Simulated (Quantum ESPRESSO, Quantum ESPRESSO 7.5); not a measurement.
## AlN(11-20): a series in the number of layers

Aim: how the results for AlN(11-20) change with the number of layers.

Calculated with Quantum ESPRESSO 7.5; plane-wave DFT, PBE, GBRV ultrasoft pseudopotentials.

## (1) Starting point

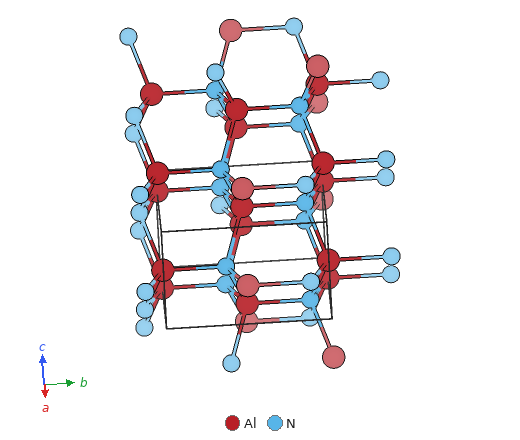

Start, viewed from the side, with the c axis up; aluminium red, nitrogen blue. 1×1×2 cells are drawn. Some periodic images of atoms are drawn too.

Structure file:

```cif
data_structure
_symmetry_space_group_name_H-M 'P6_3mc'
_symmetry_Int_Tables_number 186
_cell_length_a 3.1300
_cell_length_b 3.1300
_cell_length_c 5.0200
_cell_angle_alpha 90.000
_cell_angle_beta 90.000
_cell_angle_gamma 120.000
_cell_volume 42.59
loop_
_atom_site_label
_atom_site_type_symbol
_atom_site_symmetry_multiplicity
_atom_site_Wyckoff_symbol
_atom_site_fract_x
_atom_site_fract_y
_atom_site_fract_z
_atom_site_occupancy
Al1 Al 2 b 0.66667 0.33333 0.00000 1
N1 N 2 b 0.66667 0.33333 0.38200 1
```

Set-up: Free-standing symmetric slabs with 16 Å of vacuum in the starting cell; all atoms relax without a field to tight forces. A sawtooth field of 0.1 V/Å with dipole correction is then applied with the ions held (f1) and with the ions free (r1). Fixed occupations. The slabs take the lattice constants of the bulk relaxed by the same program.

## (2) Variable-cell relaxation of the reference

The bulk crystal is relaxed in cell and atoms; the members are built on its lattice constants.

ref.vc.in reads:

```
&control
  prefix = 'ref.vc'
  outdir = './out'
  pseudo_dir = './pseudo'
  nstep = 40
  forc_conv_thr = 0.0003
  calculation = 'vc-relax'
/
&system
  ibrav = 0
  nat = 8
  ntyp = 2
  ecutwfc = 50
  ecutrho = 250
  occupations = 'smearing'
  smearing = 'fd'
  degauss = 0.002
/
&electrons
  conv_thr = 1e-09
  mixing_beta = 0.4
  electron_maxstep = 120
/
&ions
/
&cell
  press_conv_thr = 0.3
/
ATOMIC_SPECIES
  Al  26.9815  al_pbe_v1.uspp.F.UPF
  N   14.0070  n_pbe_v1.2.uspp.F.UPF
CELL_PARAMETERS angstrom
  5.42131902769059 0.00000000000000 0.00000000000000
  0.00000000000000 5.02000000000000 0.00000000000000
  0.00000000000000 0.00000000000000 3.13000000000000
ATOMIC_POSITIONS crystal
  Al  0.333333333300 0.000000000000 0.000000000000
  Al  0.666666666700 0.500000000000 0.000000000000
  N   0.333333333300 0.382000000000 0.000000000000
  N   0.666666666700 0.882000000000 0.000000000000
  Al  0.833333333300 0.000000000000 0.500000000000
  Al  0.166666666700 0.500000000000 0.500000000000
  N   0.833333333300 0.382000000000 0.500000000000
  N   0.166666666700 0.882000000000 0.500000000000
K_POINTS automatic
  4 5 7 0 0 0
```

Command:

```
$ OMP_NUM_THREADS=1 mpirun -n 4 pw.x -nk 4 -in ref.vc.in > ref.vc.out
```

Output:

```text
Program PWSCF v.7.5 starts
[citation notice left out]

     Parallel version (MPI & OpenMP), running on       4 processor cores
     Number of MPI processes:                 4
     Threads/MPI process:                     1

     MPI processes distributed on     1 nodes
[...]
Current dimensions of program PWSCF are:
     Max number of different atomic species (ntypx) = 10
     Max number of k-points (npk) =  40000
     Max angular momentum in pseudopotentials (lmaxx) =  4
     Found identity + ( -0.5000  0.0000 -0.5000) symmetry
     This is a supercell, fractional translations are disabled
     Message from routine setup:
     using ibrav=0 with symmetry is DISCOURAGED, use correct ibrav instead

     K-points division:     npool     =       4
     Subspace diagonalization in iterative solution of the eigenvalue problem:
     a serial algorithm will be used

     G-vector sticks info
     --------------------
     sticks:   dense  smooth     PW     G-vecs:    dense   smooth      PW
     Sum        1929    1553    455                38341    27427    4389

     Using Slab Decomposition

     bravais-lattice index     =            0
     lattice parameter (alat)  =      10.2448  a.u.
     unit-cell volume          =     574.8435 (a.u.)^3
     number of atoms/cell      =            8
     number of atomic types    =            2
     number of electrons       =        32.00
     number of Kohn-Sham states=           20
     kinetic-energy cutoff     =      50.0000  Ry
     charge density cutoff     =     250.0000  Ry
     scf convergence threshold =      1.0E-09
     mixing beta               =       0.4000
     number of iterations used =            8  plain     mixing
     energy convergence thresh.=      1.0E-04
     force convergence thresh. =      3.0E-04
     press convergence thresh. =      3.0E-01
     Exchange-correlation= SLA  PW   PBE  PBE
                           (   1   4   3   4   0   0   0)
     nstep                     =           40

     celldm(1)=  10.244808  celldm(2)=   0.000000  celldm(3)=   0.000000
     celldm(4)=   0.000000  celldm(5)=   0.000000  celldm(6)=   0.000000

     crystal axes: (cart. coord. in units of alat)
               a(1) = (   1.000000   0.000000   0.000000 )
               a(2) = (   0.000000   0.925974   0.000000 )
               a(3) = (   0.000000   0.000000   0.577350 )

     reciprocal axes: (cart. coord. in units 2 pi/alat)
               b(1) = (  1.000000  0.000000  0.000000 )
               b(2) = (  0.000000  1.079944  0.000000 )
               b(3) = (  0.000000  0.000000  1.732051 )

     PseudoPot. # 1 for Al read from file:
     ./pseudo/al_pbe_v1.uspp.F.UPF
     Pseudo is Ultrasoft + core correction, Zval =  3.0
     Generated by new atomic code, or converted to UPF format
     Using radial grid of  893 points,  3 beta functions with:
                l(1) =   0
                l(2) =   1
                l(3) =   2
     Q(r) pseudized with  8 coefficients,  rinner =    0.900   0.900   0.900
                                                       0.900   0.900

     PseudoPot. # 2 for N  read from file:
     ./pseudo/n_pbe_v1.2.uspp.F.UPF
     Pseudo is Ultrasoft + core correction, Zval =  5.0
     Generated by new atomic code, or converted to UPF format
     Using radial grid of  729 points,  4 beta functions with:
                l(1) =   0
                l(2) =   0
                l(3) =   1
                l(4) =   1
     Q(r) pseudized with  8 coefficients,  rinner =    0.900   0.900   0.900

     atomic species   valence    mass     pseudopotential
     Al                3.00    26.98150     Al( 1.00)
     N                 5.00    14.00700     N ( 1.00)

      2 Sym. Ops. (no inversion) found

   Cartesian axes

     site n.     atom                  positions (alat units)
         1        Al     tau(   1) = (   0.3333333   0.0000000   0.0000000  )
         2        Al     tau(   2) = (   0.6666667   0.4629870   0.0000000  )
         3        N      tau(   3) = (   0.3333333   0.3537220   0.0000000  )
         4        N      tau(   4) = (   0.6666667   0.8167090   0.0000000  )
         5        Al     tau(   5) = (   0.8333333   0.0000000   0.2886751  )
         6        Al     tau(   6) = (   0.1666667   0.4629870   0.2886751  )
         7        N      tau(   7) = (   0.8333333   0.3537220   0.2886751  )
         8        N      tau(   8) = (   0.1666667   0.8167090   0.2886751  )

     number of k points=    44  Fermi-Dirac smearing, width (Ry)=  0.0020
                       cart. coord. in units 2pi/alat
        k(    1) = (   0.0000000   0.0000000   0.0000000), wk =   0.0142857
        k(    2) = (   0.0000000   0.0000000   0.2474358), wk =   0.0285714
        k(    3) = (   0.0000000   0.0000000   0.4948717), wk =   0.0285714
        k(    4) = (   0.0000000   0.0000000   0.7423075), wk =   0.0285714
        k(    5) = (   0.0000000   0.2159888   0.0000000), wk =   0.0285714
        k(    6) = (   0.0000000   0.2159888   0.2474358), wk =   0.0571429
        k(    7) = (   0.0000000   0.2159888   0.4948717), wk =   0.0571429
        k(    8) = (   0.0000000   0.2159888   0.7423075), wk =   0.0571429
        k(    9) = (   0.0000000   0.4319776   0.0000000), wk =   0.0285714
        k(   10) = (   0.0000000   0.4319776   0.2474358), wk =   0.0571429
[...]
k(   44) = (  -0.2500000   0.4319776  -0.7423075), wk =   0.0571429

     Dense  grid:    38341 G-vectors     FFT dimensions: (  54,  48,  30)

     Smooth grid:    27427 G-vectors     FFT dimensions: (  48,  45,  27)

     Estimated max dynamical RAM per process >      52.10 MB

     Estimated total dynamical RAM >     180.34 MB

     Initial potential from superposition of free atoms

     starting charge      31.9901, renormalised to      32.0000
     Starting wfcs are   32 randomized atomic wfcs

     total cpu time spent up to now is        1.2 secs

     per-process dynamical memory:    42.9 Mb

     Self-consistent Calculation

     iteration #  1     ecut=    50.00 Ry     beta= 0.40
     Davidson diagonalization with overlap
     ethr =  1.00E-02,  avg # of iterations =  3.0

     total cpu time spent up to now is        2.7 secs

     total energy              =    -107.68297426 Ry
     estimated scf accuracy    <       2.40036576 Ry

     iteration #  2     ecut=    50.00 Ry     beta= 0.40
[...]
total energy              =    -108.20152779 Ry
     estimated scf accuracy    <       0.06408126 Ry

     iteration #  3     ecut=    50.00 Ry     beta= 0.40
[...]
End of self-consistent calculation

[...]
the Fermi energy is     9.3955 ev

!    total energy              =    -108.20366286 Ry
     estimated scf accuracy    <          5.9E-12 Ry
     smearing contrib. (-TS)   =       0.00000000 Ry
     internal energy E=F+TS    =    -108.20366286 Ry

     The total energy is F=E-TS. E is the sum of the following terms:
     one-electron contribution =      -5.27788950 Ry
     hartree contribution      =      22.96938024 Ry
     xc contribution           =     -39.51242648 Ry
     ewald contribution        =     -86.38272713 Ry

     convergence has been achieved in   5 iterations

     Forces acting on atoms (cartesian axes, Ry/au):

     atom    1 type  1   force =     0.00000042    0.00024058    0.00000000
     atom    2 type  1   force =    -0.00000041    0.00024057    0.00000000
     atom    3 type  2   force =    -0.00000481   -0.00024058    0.00000000
     atom    4 type  2   force =     0.00000481   -0.00024057    0.00000000
     atom    5 type  1   force =     0.00000041    0.00024058    0.00000000
     atom    6 type  1   force =    -0.00000042    0.00024057    0.00000000
     atom    7 type  2   force =    -0.00000481   -0.00024058    0.00000000
     atom    8 type  2   force =     0.00000481   -0.00024057    0.00000000

     Total force =     0.000681     Total SCF correction =     0.000006

     Computing stress (Cartesian axis) and pressure

          total   stress  (Ry/bohr**3)                   (kbar)     P=       -0.13
  -0.00000354   0.00000000   0.00000000           -0.52        0.00        0.00
   0.00000000   0.00000429   0.00000000            0.00        0.63        0.00
   0.00000000   0.00000000  -0.00000347            0.00        0.00       -0.51

     Energy error            =      2.1E-06 Ry
     Gradient error          =      2.4E-04 Ry/Bohr
     Cell gradient error     =      6.3E-01 kbar

     number of scf cycles    =   3
     number of bfgs steps    =   2

     enthalpy           old  =    -108.2036607692 Ry
     enthalpy           new  =    -108.2036628590 Ry

     CASE: enthalpy          _new < enthalpy          _old

     new trust radius        =       0.0006739923 bohr
     new conv_thr            =            1.0E-11 Ry

     new unit-cell volume =    575.88309 a.u.^3 (    85.33707 Ang^3 )
     density =      3.19031 g/cm^3

CELL_PARAMETERS (angstrom)
   5.425036670   0.000000000   0.000000000
   0.000000000   5.022127215   0.000000000
   0.000000000   0.000000000   3.132184500

ATOMIC_POSITIONS (crystal)
Al               0.3333335598        0.0002590773        0.0000000000
Al               0.6666664401        0.5002590771        0.0000000000
N                0.3333316928        0.3817409227        0.0000000000
N                0.6666683066        0.8817409220        0.0000000000
Al               0.8333335597        0.0002590774        0.5000000000
Al               0.1666664406        0.5002590776        0.5000000000
N                0.8333316932        0.3817409232        0.5000000000
N                0.1666683070        0.8817409227        0.5000000000

[...]
NEW-OLD atomic charge density approx. for the potential
     New effective cutoffs (rho, wfc):  249.71   49.95

     total cpu time spent up to now is       41.4 secs

     per-process dynamical memory:    51.7 Mb

[...]
!    total energy              =    -108.20366402 Ry
[...]
Total force =     0.000330     Total SCF correction =     0.000004
[...]
number of bfgs steps    =   3
[...]
new trust radius        =       0.0010108511 bohr
[...]
!    total energy              =    -108.20366479 Ry
[...]
Total force =     0.000015     Total SCF correction =     0.000004
[...]
Self-consistent Calculation

     iteration #  1     ecut=    50.00 Ry     beta= 0.40
     Davidson diagonalization with overlap
     ethr =  1.00E-06,  avg # of iterations = 12.5

     total cpu time spent up to now is       63.5 secs

     total energy              =    -107.69905892 Ry
     estimated scf accuracy    <       2.37568345 Ry

[...]
iteration # 15     ecut=    50.00 Ry     beta= 0.40
[...]
End of self-consistent calculation

          k = 0.0000 0.0000 0.0000 (  3455 PWs)   bands (ev):

    -8.1924  -6.2583  -6.0883  -5.5780   0.9594   1.5003   2.7594   3.5808
     4.8223   5.1419   6.0561   6.0563   6.2145   6.7143   6.7143   6.9075
    10.9170  12.6399  12.6624  13.3555

          k = 0.0000 0.0000 0.2473 (  3447 PWs)   bands (ev):

    -8.0020  -6.1393  -5.9817  -5.5706   1.1877   1.6922   2.9081   3.7678
     4.1055   5.0787   5.2850   5.5678   5.5816   6.0962   6.6267   6.8171
    11.7436  12.4778  13.6703  14.0969

          k = 0.0000 0.0000 0.4946 (  3451 PWs)   bands (ev):

    -7.4690  -5.8437  -5.7263  -5.6500   1.8452   2.1025   3.1407   3.1542
     3.9337   4.0527   4.2972   4.5695   4.7557   5.4785   6.2260   6.4888
    11.9940  13.1333  14.8477  15.0783

          k = 0.0000 0.0000 0.7419 (  3442 PWs)   bands (ev):

    -6.7260  -6.0305  -5.5589  -5.5139   2.1532   2.7476   2.8104   2.8890
     3.0233   3.5566   3.9341   4.5664   4.7480   5.0614   5.5251   5.8680
    12.1636  13.2424  14.2819  14.9526

          k =-0.0000 0.2159 0.0000 (  3447 PWs)   bands (ev):

    -8.0430  -6.3730  -6.1874  -5.6330   1.3159   1.4794   2.2788   4.1117
     4.9328   5.5746   6.0518   6.0768   6.1159   6.1160   6.6483   6.6484
    11.5963  12.0541  12.7155  13.4431

          k =-0.0000 0.2159 0.2473 (  3450 PWs)   bands (ev):

    -7.8565  -6.2497  -6.0770  -5.6134   1.5383   1.6588   2.4316   3.7996
     4.6772   5.2072   5.3602   5.3933   5.6800   5.9278   6.5383   6.5658
    12.1959  12.3808  13.6696  14.1620

[...]
the Fermi energy is     9.3967 ev

!    total energy              =    -108.20367259 Ry
     estimated scf accuracy    <          2.6E-12 Ry
     smearing contrib. (-TS)   =       0.00000000 Ry
     internal energy E=F+TS    =    -108.20367259 Ry

     The total energy is F=E-TS. E is the sum of the following terms:
     one-electron contribution =      -5.27666234 Ry
     hartree contribution      =      22.96882903 Ry
     xc contribution           =     -39.51252546 Ry
     ewald contribution        =     -86.38331382 Ry

     convergence has been achieved in  15 iterations

     Forces acting on atoms (cartesian axes, Ry/au):

     atom    1 type  1   force =     0.00000160    0.00000511    0.00000000
     atom    2 type  1   force =    -0.00000160    0.00000512    0.00000000
     atom    3 type  2   force =    -0.00000284   -0.00000511    0.00000000
     atom    4 type  2   force =     0.00000284   -0.00000512    0.00000000
     atom    5 type  1   force =     0.00000160    0.00000512    0.00000000
     atom    6 type  1   force =    -0.00000160    0.00000512    0.00000000
     atom    7 type  2   force =    -0.00000284   -0.00000512    0.00000000
     atom    8 type  2   force =     0.00000284   -0.00000512    0.00000000

     Total force =     0.000016     Total SCF correction =     0.000000

     Computing stress (Cartesian axis) and pressure

          total   stress  (Ry/bohr**3)                   (kbar)     P=       -0.05
  -0.00000105  -0.00000000   0.00000000           -0.15       -0.00        0.00
  -0.00000000   0.00000108   0.00000000           -0.00        0.16        0.00
   0.00000000   0.00000000  -0.00000104            0.00        0.00       -0.15

[...]
=------------------------------------------------------------------------------=
   JOB DONE.
=------------------------------------------------------------------------------=
```

Wall time 84 s (4 MPI ranks of Arm Neoverse V1, shared host); peak memory 0.34 GiB.

Little changed from the start: no atom moved by 0.005 Å and no cell edge by 0.1 %.

 The last row is no step: it is a fresh SCF in the final cell with a new plane-wave basis, -0 meV from the row before.

This step gave:

| Property | Result |
| --- | --- |
| free energy | -1472.1860 eV |
| Fermi energy | 9.397 eV |

(Continued in part 2 of 13.)

[Logs are printed without paths, hosts, clocks, repeated set-up lines and the standing remarks that a program may print on its own settings, such as how far it seeks lower states.]

[Hosts, paths, dates, database ids (printed as entryN), source tags and the programs' standing remarks are cut or masked in the printed files.]

[Maps of the electrostatic potential energy from the unnamed code leave out the sawtooth potential of an applied field or a dipole correction, so their vacuum need not be flat; planar profiles and work functions include it.]
